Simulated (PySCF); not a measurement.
## Run report: C6H14O, spin–spin coupling calculation

C6H14O, computed with BP86/6-31++G** indirect spin-spin coupling, non-relativistic, gas phase (PySCF 2.14.0).

The geometry comes from this level: GFN2-xTB. Figures and captions count atoms from 1; the log counts them from 0 in places.

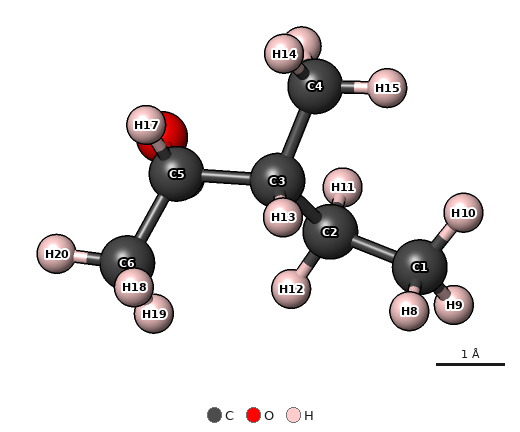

Fig. 1: The input geometry (ball-and-stick view, seen at a tilt; atoms are numbered from 1 in the order of the input).

**The input**
```
{"job": {"kind": "j", "xc": "BP86", "basis": "6-31++G**"}, "charge": 0, "multiplicity": 1}
C     -2.225771    -0.970555     0.023276
C     -0.806186    -0.756776     0.537435
C     -0.131661     0.471593    -0.089848
C     -0.636742     1.757135     0.563263
C      1.409906     0.418015     0.029954
C      2.039093    -0.615773    -0.906700
O      1.832354     0.222750     1.361879
H     -2.225837    -1.084880    -1.058815
H     -2.652914    -1.869788     0.461999
H     -2.867897    -0.131862     0.278373
H     -0.832862    -0.638999     1.623518
H     -0.226966    -1.654920     0.308247
H     -0.373609     0.493711    -1.157642
H     -0.266421     2.627890     0.027256
H     -1.722646     1.795348     0.566484
H     -0.279664     1.810453     1.589279
H      1.803734     1.406166    -0.235123
H      1.781612    -0.395730    -1.938884
H      1.698522    -1.621399    -0.667886
H      3.121240    -0.588334    -0.801664
H      1.553795    -0.657100     1.639830
```

The first line tells a small driver script what to run in PySCF; the rest is the geometry in Å.

Hardware: 1 CPU thread, shared host.

Run as:
```bash
OMP_NUM_THREADS=1 python <driver script> task.json out
```

**Log**
```
coarse grid: 16288 points
cycle   1  E = -312.1885152747  dE =  4.004e-01  |g| = 8.839e-01  |ddm| = 6.360e+00
cycle   2  E = -311.7802107733  dE =  4.083e-01  |g| = 1.617e+00  |ddm| = 3.226e+01
cycle   3  E = -312.3664781305  dE = -5.863e-01  |g| = 2.290e-01  |ddm| = 2.689e+01
cycle   4  E = -312.3769815579  dE = -1.050e-02  |g| = 6.592e-02  |ddm| = 7.475e-01
cycle   5  E = -312.3779369293  dE = -9.554e-04  |g| = 1.658e-02  |ddm| = 5.860e-01
cycle   6  E = -312.3779924474  dE = -5.552e-05  |g| = 7.256e-03  |ddm| = 1.726e-01
cycle   7  E = -312.3780041705  dE = -1.172e-05  |g| = 1.102e-03  |ddm| = 2.400e-02
cycle   8  E = -312.3780044485  dE = -2.780e-07  |g| = 3.372e-04  |ddm| = 1.453e-02
final grid: 153664 points
cycle   9  E = -312.2998630581  dE = -1.147e-04  |g| = 1.147e-02  |ddm| = 8.608e-01
cycle  10  E = -312.2998123339  dE =  5.072e-05  |g| = 1.813e-02  |ddm| = 1.357e-01
cycle  11  E = -312.2998950042  dE = -8.267e-05  |g| = 2.311e-03  |ddm| = 8.637e-02
cycle  12  E = -312.2998960849  dE = -1.081e-06  |g| = 6.182e-04  |ddm| = 2.477e-02
cycle  13  E = -312.2998961336  dE = -4.872e-08  |g| = 1.043e-04  |ddm| = 3.067e-03
cycle  14  E = -312.2998961357  dE = -2.120e-09  |g| = 4.560e-05  |ddm| = 7.292e-04
cycle  15  E = -312.2998961362  dE = -5.047e-10  |g| = 8.363e-06  |ddm| = 1.872e-04
```

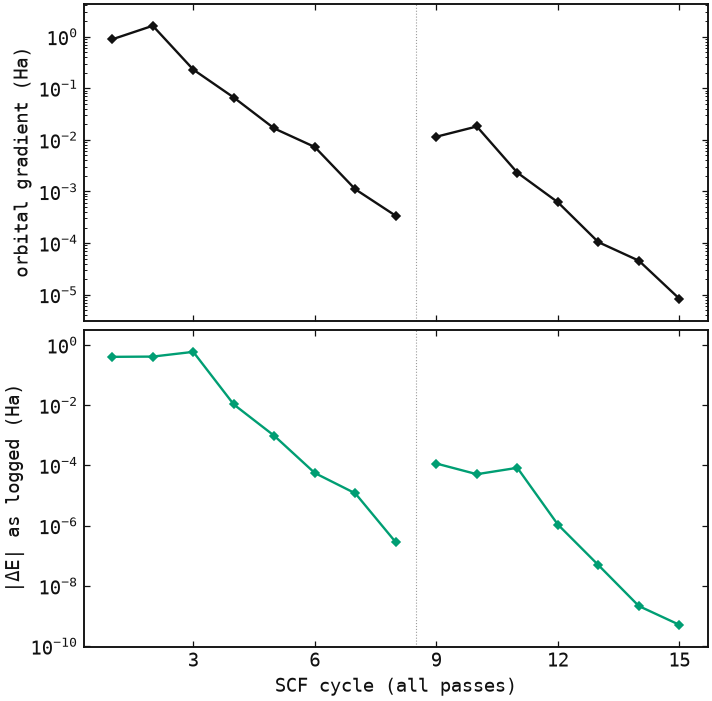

Fig. 2: Convergence of the self-consistent field: orbital gradient and size of the energy change against the SCF cycle. The dotted line marks the change from a coarse to the final integration grid. The first 8 cycles use a coarse grid, the final grid takes over at cycle 9, and the field converges after 15 cycles in all.

```
converged SCF energy = -312.2998961362

Indirect spin-spin couplings (Hz)
  i      j    bonds     total        FC       PSO       DSO        SD
  0 C    1 C    1     45.834    45.805    -0.165     0.194         -
  0 C    2 C    2     -0.035     0.093    -0.161     0.033         -
  0 C    3 C    3      0.692     0.696    -0.005     0.002         -
  0 C    4 C    3      3.790     3.784     0.048    -0.042         -
  0 C    7 H    1    136.337   134.674     0.984     0.678         -
  0 C    8 H    1    133.675   131.989     1.046     0.639         -
  0 C    9 H    1    136.018   134.361     0.971     0.687         -
  0 C   10 H    2     -3.258    -3.285     0.162    -0.135         -
  0 C   11 H    2     -3.534    -3.534     0.115    -0.115         -
  0 C   12 H    3      4.206     4.110    -0.070     0.166         -
  1 C    2 C    1     49.003    49.309    -0.576     0.270         -
  1 C    3 C    2     -0.003     0.087    -0.119     0.029         -
  1 C    4 C    2     -0.535    -0.553    -0.040     0.057         -
  1 C    5 C    3      1.473     1.483    -0.028     0.018         -
  1 C    6 O    3     -0.276    -0.323     0.062    -0.015         -
  1 C    7 H    2     -2.750    -2.783     0.153    -0.120         -
  1 C    8 H    2     -2.133    -2.140     0.151    -0.144         -
  1 C    9 H    2     -3.005    -3.048     0.168    -0.125         -
  1 C   10 H    1    140.616   138.886     0.713     1.017         -
  1 C   11 H    1    135.213   133.364     0.820     1.029         -
  1 C   12 H    2     -2.445    -2.512     0.040     0.027         -
  1 C   13 H    3      8.392     8.534     0.248    -0.390         -
  1 C   14 H    3      1.920     1.895    -0.095     0.120         -
  1 C   15 H    3      1.845     1.814    -0.028     0.060         -
  1 C   16 H    3      3.405     3.530     0.254    -0.379         -
  1 C   17 H    4      0.197     0.207     0.057    -0.068         -
  1 C   18 H    4      0.335     0.238    -0.192     0.289         -
  1 C   19 H    4     -0.169    -0.100     0.187    -0.256         -
  2 C    3 C    1     46.492    46.666    -0.412     0.238         -
  2 C    4 C    1     49.103    49.431    -0.637     0.308         -
  2 C    5 C    2      3.070     3.204    -0.171     0.037         -
  2 C    6 O    2     -0.403    -0.491     0.101    -0.013         -
  2 C    7 H    3      2.188     2.148    -0.094     0.134         -
  2 C    8 H    3      8.468     8.612     0.204    -0.348         -
  2 C    9 H    3      1.241     1.242    -0.092     0.092         -
  2 C   10 H    2     -2.504    -2.602     0.033     0.066         -
  2 C   11 H    2     -2.387    -2.461     0.010     0.063         -
  2 C   12 H    1    144.283   142.485     0.563     1.234         -
  2 C   13 H    2     -1.696    -1.719     0.053    -0.030         -
  2 C   14 H    2     -2.254    -2.303     0.078    -0.028         -
  2 C   15 H    2     -3.404    -3.495     0.072     0.019         -
  2 C   16 H    2     -0.645    -0.673    -0.069     0.096         -
  2 C   17 H    3      0.709     0.649    -0.078     0.138         -
  2 C   18 H    3      1.791     1.793    -0.105     0.103         -
  2 C   19 H    3      6.859     7.010     0.208    -0.359         -
  2 C   20 H    3      0.593     0.538    -0.005     0.060         -
  3 C    4 C    2     -0.291    -0.205    -0.138     0.052         -
  3 C    5 C    3      3.020     3.036     0.044    -0.061         -
  3 C    6 O    3     -0.170    -0.199     0.034    -0.005         -
  3 C    8 H    4     -0.260    -0.183     0.192    -0.268         -
  3 C   10 H    3      3.866     3.755    -0.065     0.176         -
  3 C   11 H    3      5.946     6.083     0.261    -0.398         -
  3 C   12 H    2     -2.627    -2.608     0.045    -0.064         -
  3 C   13 H    1    134.629   132.887     0.992     0.749         -
  3 C   14 H    1    134.828   133.064     0.998     0.766         -
  3 C   15 H    1    140.813   139.206     0.813     0.794         -
  3 C   16 H    3      3.726     3.598    -0.075     0.203         -
  3 C   18 H    4     -0.214    -0.133     0.190    -0.271         -
  3 C   19 H    4      0.647     0.727     0.215    -0.294         -
  4 C    5 C    1     47.831    48.232    -0.647     0.246         -
  4 C    6 O    1     15.410    15.765    -0.216    -0.139         -
  4 C    8 H    4      0.513     0.574     0.173    -0.234         -
  4 C    9 H    4     -0.322    -0.273     0.154    -0.202         -
  4 C   10 H    3      0.231     0.221    -0.002     0.011         -
  4 C   11 H    3      3.141     3.083    -0.213     0.271         -
  4 C   12 H    2      0.499     0.395    -0.060     0.163         -
  4 C   13 H    3      1.541     1.513    -0.117     0.144         -
  4 C   14 H    3      8.611     8.734     0.219    -0.342         -
  4 C   15 H    3      2.606     2.587    -0.158     0.176         -
  4 C   16 H    1    159.581   158.479    -0.173     1.275         -
  4 C   17 H    2      0.579     0.533     0.036     0.010         -
  4 C   18 H    2     -3.850    -3.871     0.015     0.007         -
  4 C   19 H    2     -3.308    -3.265    -0.034    -0.010         -
  4 C   20 H    2     -0.835    -0.930     0.436    -0.341         -
  5 C    6 O    2     -0.023    -0.521     0.494     0.005         -
  5 C   12 H    3      1.607     1.494    -0.060     0.173         -
  5 C   14 H    4      1.027     1.106     0.223    -0.302         -
  5 C   15 H    4     -0.280    -0.201     0.194    -0.272         -
  5 C   16 H    2     -0.579    -0.484    -0.020    -0.075         -
  5 C   17 H    1    134.019   132.292     0.993     0.734         -
  5 C   18 H    1    134.748   132.971     0.991     0.786         -
  5 C   19 H    1    138.971   137.332     0.917     0.722         -
  5 C   20 H    3      0.994     0.916     0.051     0.027         -
  6 O   12 H    3     -1.814    -1.993    -0.071     0.251         -
  6 O   15 H    4     -0.211    -0.146     0.115    -0.180         -
  6 O   16 H    2    -11.316   -10.805    -0.534     0.023         -
  6 O   17 H    3     -3.639    -3.901    -0.004     0.267         -
  6 O   18 H    3     -1.382    -1.299    -0.118     0.034         -
  6 O   19 H    3     -0.383    -0.423     0.044    -0.004         -
  6 O   20 H    1    -75.725   -65.015   -10.217    -0.493         -
  7 H    8 H    2    -13.798   -13.238     2.049    -2.609         -
  7 H    9 H    2    -13.277   -12.758     1.957    -2.476         -
  7 H   10 H    3     10.738    11.635     1.802    -2.699         -
  7 H   11 H    3      2.997     3.083     0.200    -0.285         -
  7 H   12 H    4      0.194    -0.384    -1.344     1.923         -
  7 H   13 H    5     -0.229     0.006     0.539    -0.774         -
  7 H   15 H    5     -0.390    -0.017     0.885    -1.258         -
  7 H   19 H    6     -0.220    -0.002     0.538    -0.757         -
  7 H   20 H    6     -0.175    -0.027     0.420    -0.568         -
  8 H    9 H    2    -13.965   -13.422     2.033    -2.576         -
  8 H   10 H    3      2.317     2.427     0.224    -0.333         -
  8 H   11 H    3      3.284     3.335     0.106    -0.157         -
  8 H   12 H    4     -0.358     0.069     0.937    -1.364         -
  8 H   13 H    5     -0.460    -0.049     0.971    -1.382         -
  8 H   14 H    5     -0.319    -0.095     0.490    -0.714         -
  8 H   15 H    5     -0.240     0.040     0.656    -0.935         -
  8 H   16 H    5      0.296     0.660     0.919    -1.283         -
  8 H   17 H    6     -0.192    -0.005     0.454    -0.642         -
  8 H   19 H    6     -0.198     0.058     0.639    -0.895         -
  9 H   10 H    3      3.647     3.720     0.173    -0.247         -
  9 H   11 H    3     11.227    12.126     1.768    -2.666         -
  9 H   12 H    4     -0.178    -0.178    -0.096     0.096         -
  9 H   13 H    5     -0.267    -0.082     0.416    -0.601         -
  9 H   14 H    5      0.430    -0.389    -2.036     2.855         -
  9 H   16 H    5     -0.202     0.056     0.691    -0.949         -
  9 H   17 H    6     -0.178     0.008     0.461    -0.647         -
  9 H   18 H    6     -0.185     0.037     0.553    -0.775         -
  9 H   19 H    6     -0.254     0.051     0.761    -1.066         -
  9 H   20 H    6     -0.163    -0.015     0.418    -0.567         -
 10 H   11 H    2    -12.057   -11.814     1.430    -1.672         -
 10 H   12 H    3      7.494     8.316     1.649    -2.471         -
 10 H   13 H    4     -0.341     0.117     1.049    -1.507         -
 10 H   15 H    4      0.215    -0.298    -1.204     1.718         -
 10 H   16 H    4     -0.716    -0.258     0.973    -1.430         -
 10 H   17 H    5     -0.419    -0.038     0.904    -1.284         -
 10 H   19 H    5     -0.347    -0.005     0.800    -1.142         -
 10 H   20 H    5      0.539    -0.309    -1.957     2.806         -
 11 H   12 H    3      0.569     0.702     0.325    -0.459         -
 11 H   13 H    4      1.383     1.897     1.241    -1.755         -
 11 H   14 H    4     -0.637    -0.111     1.092    -1.618         -
 11 H   15 H    4     -0.570    -0.192     0.827    -1.204         -
 11 H   16 H    4     -0.863    -0.314     1.075    -1.624         -
 11 H   18 H    5      0.432    -0.554    -2.460     3.446         -
 11 H   19 H    5     -0.348    -0.168     0.424    -0.604         -
 11 H   20 H    5      0.711    -0.146    -1.968     2.826         -
 12 H   13 H    3      3.373     3.317    -0.033     0.089         -
 12 H   14 H    3      2.097     2.210     0.227    -0.340         -
 12 H   15 H    3      9.759    10.614     1.713    -2.569         -
 12 H   16 H    3      0.678     0.669     0.134    -0.125         -
 12 H   17 H    4      0.875     0.299    -1.339     1.915         -
 12 H   18 H    4     -0.156    -0.149    -0.036     0.030         -
 12 H   20 H    4     -0.937    -0.386     1.128    -1.679         -
 13 H   14 H    2    -13.610   -13.145     1.908    -2.373         -
 13 H   15 H    2    -13.810   -13.369     1.815    -2.255         -
 13 H   16 H    4      0.288    -0.301    -1.344     1.934         -
 13 H   18 H    5     -0.327     0.015     0.822    -1.165         -
 13 H   19 H    5     -0.251    -0.017     0.583    -0.817         -
 13 H   20 H    5     -0.550    -0.014     1.181    -1.718         -
 14 H   15 H    2    -13.154   -12.702     1.830    -2.282         -
 14 H   16 H    4     -0.221     0.192     0.977    -1.390         -
 14 H   17 H    5     -0.254    -0.005     0.625    -0.874         -
 14 H   18 H    5     -0.390    -0.085     0.767    -1.072         -
 14 H   20 H    5     -0.344     0.030     0.798    -1.172         -
 15 H   17 H    5     -0.349    -0.014     0.813    -1.148         -
 15 H   18 H    5     -0.294     0.005     0.703    -1.002         -
 15 H   19 H    5     -0.372    -0.072     0.737    -1.037         -
 16 H   17 H    3      1.732     1.744     0.120    -0.132         -
 16 H   18 H    3      9.344    10.264     1.734    -2.654         -
 16 H   19 H    3      3.423     3.440     0.082    -0.100         -
 16 H   20 H    3     12.430    13.758     2.973    -4.301         -
 17 H   18 H    2    -13.864   -13.411     1.886    -2.339         -
 17 H   19 H    2    -13.952   -13.431     1.996    -2.516         -
 17 H   20 H    4     -1.236    -0.642     1.243    -1.837         -
 18 H   19 H    2    -13.310   -12.882     1.897    -2.324         -
 18 H   20 H    4      0.616     0.109    -1.255     1.762         -
 19 H   20 H    4     -0.326    -0.112     0.369    -0.584         -
```

**Summary**

```csv
quantity,value
outcome,converged
total energy,−312.299896 hartree
HOMO,−6.15 eV
LUMO,−0.46 eV
dipole moment,1.70 D
wall time,83 s
peak memory,0.72 GiB
```

**Remarks**

Settings noted for this run: BP86/6-31++G**.

Hardware used: one thread of Arm Neoverse N1. The machine was shared with other jobs.
